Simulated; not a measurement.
```xyz
8

Ga   -0.8279   -0.3645    1.0293
H     1.9822   -0.0437    1.2012
N     1.9396    0.1419    0.2015
H     1.5478   -0.6674   -0.2765
H     1.3480    0.9533    0.0330
N    -1.1252   -0.0644   -0.7967
H    -2.0663   -0.1154   -1.1887
H    -0.4794    0.1601   -1.5526
```

These are results of RKS r2SCAN-D4/def2-SVP, not measurements.

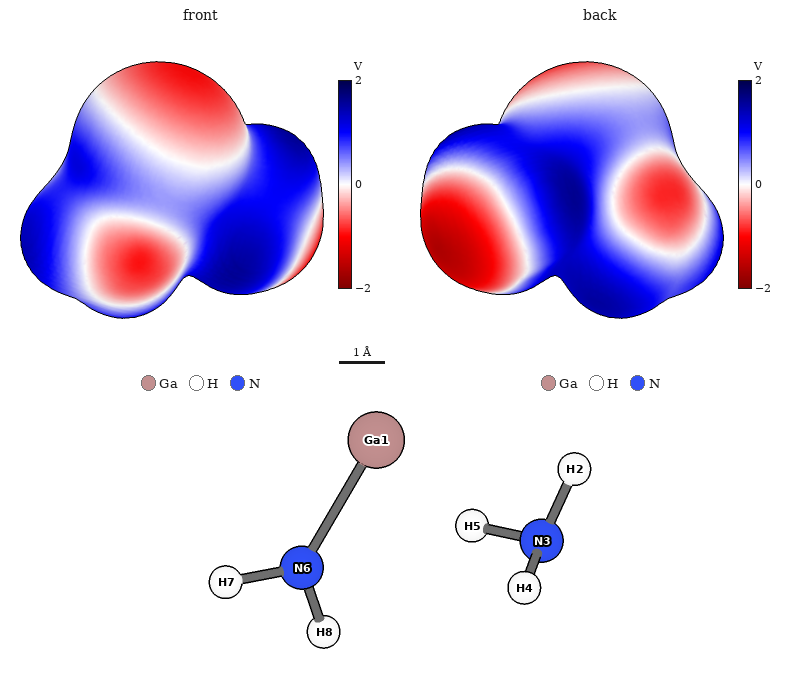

GaH$_{2}$N···NH$_{3}$. The electrostatic potential painted on the density surface at 0.002 e/bohr³, seen from the front and from behind; the colour scale runs from red (negative) to blue (positive). The bare structure is drawn below in the same view.

Which sites attract a positive test charge, and which a negative one?

Answer. A positive charge is drawn to the negative regions and a negative charge to the positive ones. The most negative region (about −1.5 V) lies over N3, the most positive (about +1.6 V) over H2, H4 and H5. N3 is a likely acceptor of a hydrogen bond.

Cost: the r2SCAN-D4/def2-SVP relaxation behind this (8 atoms in its input) took 18 s on 2 threads of AMD EPYC 7R43 (Zen 3), with a peak memory of 0.15 GiB. The host was shared, and the program was a development build.
